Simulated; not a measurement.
**Single-point calculation, with input and output: GaN**

- system: GaN (slab, 2 atoms in the cell)
- method: DFT PBE+D3(BJ), scalar-relativistic, plane waves, PAW, PAW set soft_1, no spin polarisation

Figures and captions count atoms from 1; the log counts them from 0 in places.

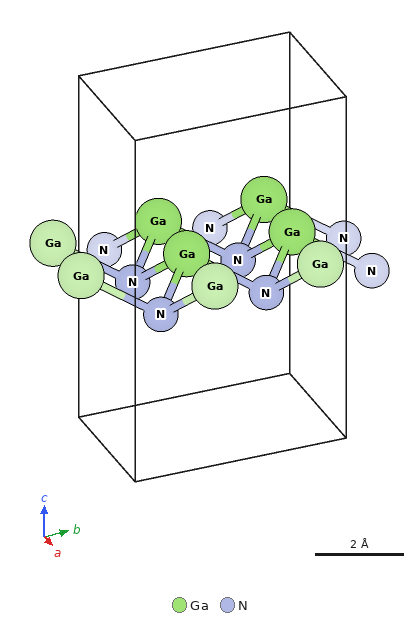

Fig. 1: The input geometry (ball-and-stick view of the 2 × 2 repeat of the cell, with the vacuum cut short, seen slightly off an axis; neighbours outside the cell are drawn fainter). An atom can appear more than once, as a periodic image. Near neighbours in the periodic cell (some may lie outside the picture): Ga has 3 N at 2.11 Å; N has 3 Ga at 2.11 Å.

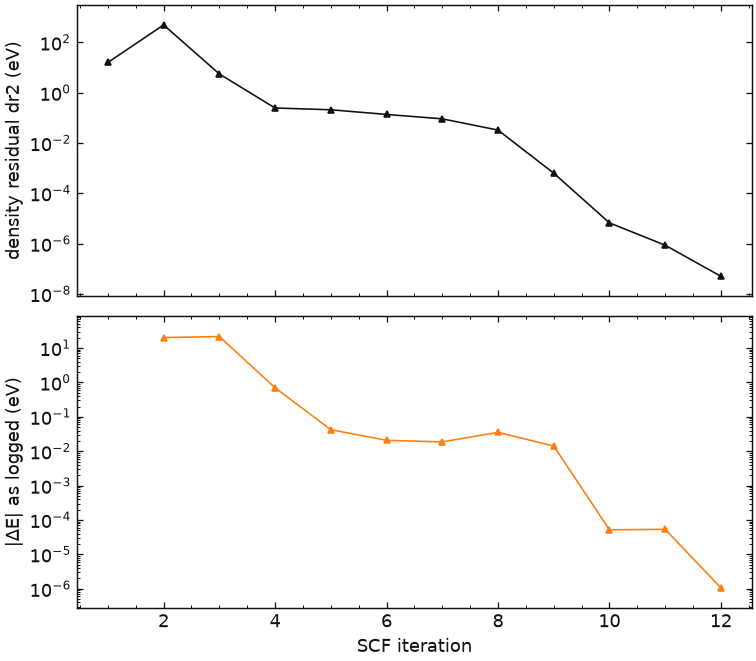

Fig. 2: Convergence of the self-consistent field: density residual dr2 and size of the energy change against the SCF iteration. The residual comes down, with one marked jump up, by a factor of about 30, at step 2.

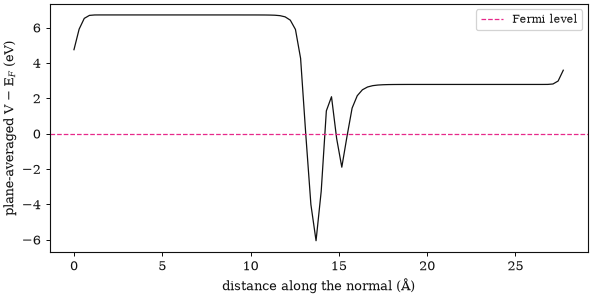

Fig. 3: Plane average of the electrostatic potential energy of an electron across the cell, from the Fermi level. The vacuum level lies 2.79 eV above the Fermi level on the upper side and 6.72 eV on the lower.

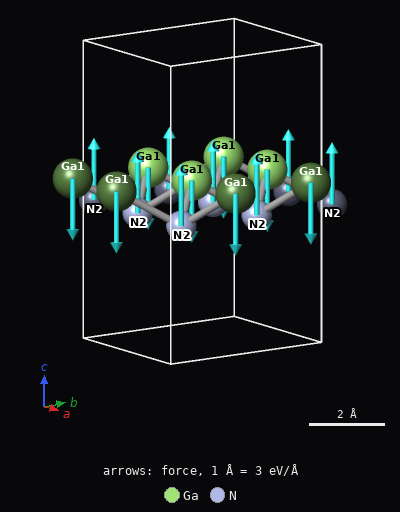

Fig. 4: Forces on the atoms as teal arrows (ball-and-stick view of the 2 × 2 repeat of the cell, with the vacuum cut short, seen slightly off an axis; neighbours outside the cell are drawn fainter; atoms are numbered from 1 in the order of the input). The largest act on Ga1 (5.01 eV/Å); N2 (5.01 eV/Å). The geometry is not a stationary point of this energy.

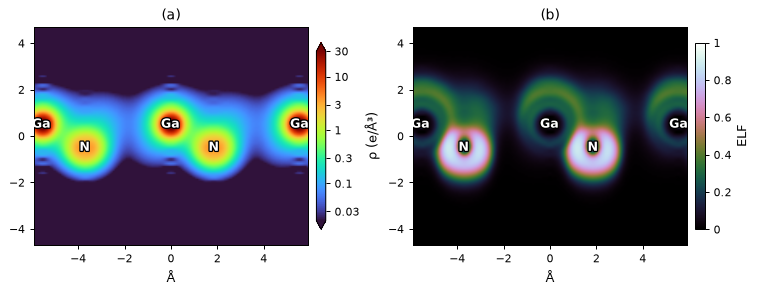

Fig. 5: (a) valence pseudo-density; (b) electron localisation function on the (110) plane of the calculation cell, a cut from vacuum to vacuum. Ga–N (2.11 Å): the density is about 0.55 e/Å³ at the midpoint; the ELF is about 0.45 at the midpoint. The density dies away to nearly zero in the vacuum. The fields are those of the smooth PAW valence density.

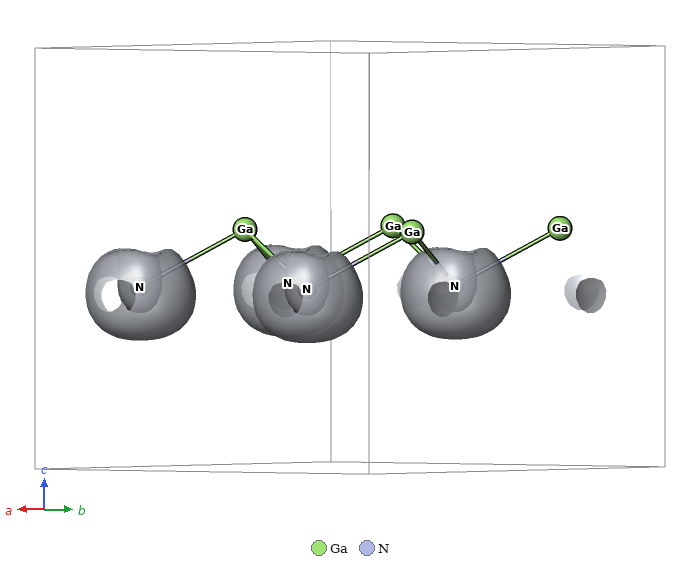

Fig. 6: Isosurface of the ELF at 0.7 (grey), seen at an oblique angle. Only the valence region is drawn (cores and ρ < 0.01 e/Å³ removed). Sticks mark near contacts. Values along the shortest contacts: Ga–N (2.11 Å): the ELF is about 0.45 at the midpoint.

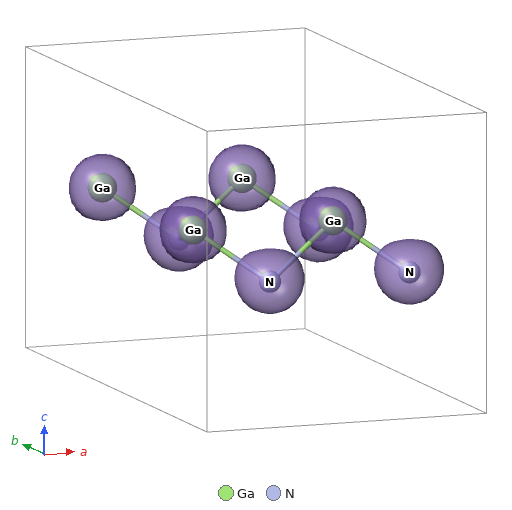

Fig. 7: Isosurface of the valence charge density (pseudo) at 0.8 e/Å³ (purple), seen at an oblique angle. Sticks mark near contacts. At this value the density breaks into separate islands; it holds about 70 % of the electrons treated as valence (semicore included). It is pinched off along the Ga–N (2.11 Å) contacts. On the grid the lowest density along these lines, outside the cores, is 0.53 e/Å³ (Ga–N, 2.11 Å).

The input and output of the run follow.

### Input file
```yaml
crystal:
  lattice:
    - [3.213, 0.0, 0.0]
    - [-1.6065, 2.7825396224, 0.0]
    - [0.0, 0.0, 28.0]
  atoms:
    - { symbol: Ga, position: [0.3333333333, 0.6666666667, 0.5178571429] }
    - { symbol: "N", position: [0.6666666667, 0.3333333333, 0.4821428571] }
  periodic: [true, true, false]
basis:
  ecutwfc: 420
kpoints:
  mp_grid: { grid: [12, 12, 1] }
hamiltonian:
  xc: pbe
  pseudopotentials: { kind: paw, paw: { folder: soft_1 } }
  dispersion: d3bj
scf:
  occupations: { method: gaussian, width: 0.02 }
output:
  forces: true
  stress: true
  eigenvalues: true
  write_density: true
  write_potential: true
  elf: true
  volumetric_format: npy
```

Launched with:
```bash
dft run input.yaml --threads 1 --pin off --max-ram 3072MiB --backend cpu --events-out ev --progress --plain --runs-dir out
```

### Output
```
Engine: dft, aarch64-unknown-linux-gnu
Pseudopotentials: kind: paw
Pseudopotential: Ga, paw, valence charge 13, recommended cutoff 420 eV (normal), [file]
Pseudopotential: N, paw, valence charge 5, recommended cutoff 420 eV (normal), [file]
Functional definition: PBE
  parameter kappa = 0.804
  parameter beta = 0.06672455060314922
  exchange = pbe_x(kappa = kappa, mu = beta*pi^2/3)
  correlation = pbe_c(beta = beta)
Crystal: 2 atoms, lattice volume = 250.328 Å³
Basis set: ecut = 420 eV, 4965 PW (Γ), exchange–correlation on 48×48×384 points (8 copies of the dense FFT grid, shifted against one another)
Bands: 13, of which v1, the nominal top of the filled ones, is band 9 counted from 1 (8 counted from 0)
Symmetry: 6 space group operations
Space group: P3m1 (ITA 156), of the structure as read, at distance tolerance 6.3e-5 Å
k-points: 19 of 144 (time reversal used)
Non-local potential: Ga, projectors of the file, l = 0: 2, l = 1: 2, l = 2: 3, l = 3: 1
Non-local potential: N, projectors of the file, l = 0: 2, l = 1: 2, l = 2: 1
PAW form: soft (Blöchl's): semilocal exchange-correlation on the pseudo side does not see the compensation charge
PAW one-centre angular grid: Ga, 590 points (default); XC on 64 Gauss nodes
PAW one-centre angular grid: N, 110 points (default); XC on 64 Gauss nodes
Initial density: superposition of atomic densities (neutral atoms: chi_scale 0, normalization atom)
Initial wavefunctions: pseudopotential atomic-orbital guess
Functional: x = pbe(κ = 0.804, μ = 0.2195149727645171), c = pbe(β = 0.06672455060314922)
SCF iter   1: F=—  HF=-4167.528272 eV  |F-HF|=—  |Δ(HF+E_count)|=         —  Δρ=4.88e-2  dr2=1.59e1  ethr=3.10e-3  ⟨swp⟩=8.4  Hψ=1824  notcnv=0
preconditioner: auto → none  [insulator: Δε(μ)=1.822 eV  Ē_g=15.305 eV  σ=0.020 eV  W_gap=1.00  n_scr=14 (ndim 8)  ℏωp=10.0 eV  f_vac=0.805  D(μ)=0.00/eV (n_scr^D=0)  ε∞_Penn≈1.4]
SCF iter   2: F=—  HF=-4187.686062 eV  |F-HF|=—  |Δ(HF+E_count)|=    2.02e1  Δρ=1.33e-1  dr2=4.95e2  ethr=3.10e-3  ⟨swp⟩=8.7  Hψ=1186  notcnv=0  defer=9  recentre
preconditioner: auto → LDOS  [insulator: Δε(μ)=0.030 eV  Ē_g=12.783 eV  σ=0.020 eV  W_gap=0.70  n_scr=14 (ndim 8)  ℏωp=10.0 eV  f_vac=0.820  D(μ)=5.19/eV (n_scr^D=16)  ε∞_Penn≈1.6  β→1.0]
SCF iter   3: F=—  HF=-4165.943660 eV  |F-HF|=—  |Δ(HF+E_count)|=    2.17e1  Δρ=2.68e-2  dr2=5.57e0  ethr=3.10e-3  ⟨swp⟩=4.2  Hψ=983  notcnv=0  defer=5
SCF iter   4: F=—  HF=-4165.240867 eV  |F-HF|=—  |Δ(HF+E_count)|=   7.03e-1  Δρ=6.52e-3  dr2=2.47e-1  ethr=3.10e-3  ⟨swp⟩=4.9  Hψ=757  notcnv=0
SCF iter   5: F=—  HF=-4165.198563 eV  |F-HF|=—  |Δ(HF+E_count)|=   4.23e-2  Δρ=3.26e-3  dr2=2.10e-1  ethr=1.37e-3  ⟨swp⟩=4.1  Hψ=672  notcnv=0
SCF iter   6: F=—  HF=-4165.177755 eV  |F-HF|=—  |Δ(HF+E_count)|=   2.08e-2  Δρ=1.57e-3  dr2=1.37e-1  ethr=1.17e-3  ⟨swp⟩=4.1  Hψ=451  notcnv=0
SCF iter   7: F=—  HF=-4165.159059 eV  |F-HF|=—  |Δ(HF+E_count)|=   1.87e-2  Δρ=1.12e-3  dr2=9.16e-2  ethr=7.62e-4  ⟨swp⟩=3.1  Hψ=357  notcnv=0
SCF iter   8: F=—  HF=-4165.123613 eV  |F-HF|=—  |Δ(HF+E_count)|=   3.54e-2  Δρ=7.18e-4  dr2=3.27e-2  ethr=5.09e-4  ⟨swp⟩=4.5  Hψ=608  notcnv=0
SCF iter   9: F=—  HF=-4165.109453 eV  |F-HF|=—  |Δ(HF+E_count)|=   1.42e-2  Δρ=3.98e-4  dr2=6.33e-4  ethr=1.81e-4  ⟨swp⟩=5.3  Hψ=773  notcnv=0
SCF iter  10: F=—  HF=-4165.109505 eV  |F-HF|=—  |Δ(HF+E_count)|=   5.20e-5  Δρ=5.23e-5  dr2=6.70e-6  ethr=3.52e-6  ⟨swp⟩=5.1  Hψ=586  notcnv=0
SCF iter  11: F=—  HF=-4165.109558 eV  |F-HF|=—  |Δ(HF+E_count)|=   5.36e-5  Δρ=1.28e-5  dr2=8.67e-7  ethr=3.72e-8  ⟨swp⟩=3.4  Hψ=589  notcnv=0
SCF iter  12: F=-4165.109560 eV  HF=-4165.109559 eV  |F-HF|=1.50e-7  |Δ(HF+E_count)|=   1.06e-6  Δρ=5.20e-6  dr2=5.03e-8  ethr=5.56e-10  ⟨swp⟩=15.8  Hψ=3027  notcnv=0
SCF 1 converged in 12 iterations: F = -4165.109560 eV  dr2 = 5.03e-8
  greatest PAW one-centre occupation: 0.995 electrons in one spin orbital (limit 2), on the Ga atom at site 0 (counted from 0), in its partial waves of l = 2
WARN: The input density's exchange-correlation potential varies sharply where the density is thin. Do not read a vacuum level from v_tot or v_xc, or from such a field of the output density. On a cell that repeats whose density bears no net charge and no dipole along the vacuum's axis use v_es (v_loc + v_h of the components); under efield.dipole_correction with no amplitude use v_es + v_field, which holds any external_charges[].barrier, or the levels of the report's work_function block, which leave it out; under a non-zero efield.amplitude the vacuum is tilted and has no level; on a cell that repeats and bears such a dipole with no correction it is tilted too, and efield.dipole_correction with no amplitude gives each side of its ramp a level where efield: is served; in a cell that repeats whose density bears a net charge (total_charge, or a fill off its count) it is curved and has none; of a slab under crystal.periodic whose density bears no net charge use v_es, which has a level on each side, short of where the two are joined; of another it falls or rises all the way out and has none; of a slab beside external_charges read slab_vacuum_level instead, which it has where they leave it neutral. The grid or the basis barely resolves most such structure, and the values can differ between equally converged runs; as a rule a tighter scf.convergence.dr2_threshold does not remove it. Where the density itself ripples (under the LDA too) a higher basis.ecutwfc lessens it. The files hold the spikes' plane waves up to the density's cutoff. Files: v_tot and the like, and their columns of v_z.tsv (output.write_potential); v_xc and the like, and their columns of v_comp_z.tsv (output.write_potential_components); where files of the output density stand in their place, no point of their own thin density is over the threshold below, and this is of outcome.potential() and, of a run that writes arrays (npy), the arrays of these names. Measured: with its Gaussian average of σ = 0.25 Å subtracted twice, the exchange-correlation potential is over 0.1 eV at 990 of the grid points where the equally averaged density (valence and model cores) is under 1e-3 e/Å³, and 0.182 eV at the most among them, at an averaged density of 2.2e-8 e/Å³. See output.write_potential in the manual, Limitations
SCF converged after 12 iterations
Free energy (F): -4165.109560 eV
Harris-Foulkes:  -4165.109559 eV  (|F-HF|=1.50e-7)
Internal energy: -4165.109402 eV  (E = F + TS)
E sigma→0 (E₀):  -4165.109481 eV
Entropy (-TS):   -0.000158 eV (-0.079 meV/atom)
Fermi energy:    -4.756175 eV
--- Per-component energies (eV) ---
  E_band       = -269.897046
  E_kinetic    = 229.428380
  E_local      = -22128.962561  (includes V_loc(G=0)·N_el)
  E_nonlocal   = -57.215029
  E_hartree    = 11118.747543
  E_xc         = -118.782660
  E_vxc        = -125.834439  (∫ρ·V_xc dr)
  E_paw        = -2117.812825  (= ΣΔE_a)
  E_vpaw       = -424.817002  (= ΣTr[D̂ρ^β])
  E_aug_tail   = 0.000538  (compensation charges beyond the density's cutoff)
  E_ewald      = 8909.660009
  E_disp       = -0.172797  (pairwise vdW)
  E_smearing   = -0.000158  (= −TS)
  E_closure    = -0.000000  (closes the sum)
  Σ components = -4165.109560   (vs F -4165.109560, Δ=0.00e0)
--- Forces (eV/Å), atoms counted from 1 ---
  atom   1  Ga    -0.00000000     0.00000000    -5.00528224
  atom   2  N      0.00000000     0.00000000     5.00521008
  max |Σ_I F_I| component: 7.22e-5 eV/Å
--- 2D stress c σ (N/m, compression-positive) ---
       -3.007952      -0.000000       0.000000
        0.000000      -3.007952       0.000000
        0.000000       0.000000       0.000000
  P = ½ c Tr σ = -3.0080 N/m
--- Band table (eV; the first three rows and the last of 19) ---
  k-point 0: bands = ["-19.3550", "-19.0166", "-19.0166", "-18.9379", "-18.9379", "-18.4694", "-9.9461", "-4.7975", "-4.7562", "-4.7562", "-2.2671 (-2.2723°)", "-1.4875", "-0.5430"]
  k-point 1: bands = ["-19.3619", "-19.0359", "-19.0141", "-18.9413", "-18.9325", "-18.3662", "-9.8668", "-5.1948", "-4.8358", "-4.6909", "-2.1024 (-2.1089°)", "-1.3272", "-0.3432"]
  k-point 2: bands = ["-19.3903", "-19.0561", "-19.0107", "-18.9502", "-18.9143", "-18.0949", "-9.6594", "-6.0404", "-5.0456", "-4.5302", "-1.6827 (-1.6901°)", "-0.8987", "0.1479"]
  k-point 18: bands = ["-19.5216", "-19.0584", "-19.0024", "-18.9462", "-18.8770", "-16.4911", "-9.5998", "-7.9233", "-6.1785", "-3.7753", "-0.9120", "0.4998", "3.4871"]
  ° read free of the cell's end (the report's vacuum.weakly_bound_levels)
```

### Summary

| quantity | value |
| --- | --- |
| outcome | converged |
| electrons treated | 18 |
| free energy | −4165.1096 eV |
| work function, top face | 2.79 eV |
| work function, bottom face | 6.72 eV |
| Fermi energy | −4.756 eV |
| gap on the k-point mesh | none (metallic) |
| work function (upper face) | 2.79 eV |
| largest force (length of the vector) | 5.005 eV/Å |
| hardware | 1 thread of Arm Neoverse V2, 24 GiB of memory available, shared host |
| wall time | 9.5 s |
| peak memory | 0.41 GiB |

### Notes

Warnings of the run: the exchange-correlation potential is rough where the density is thin.
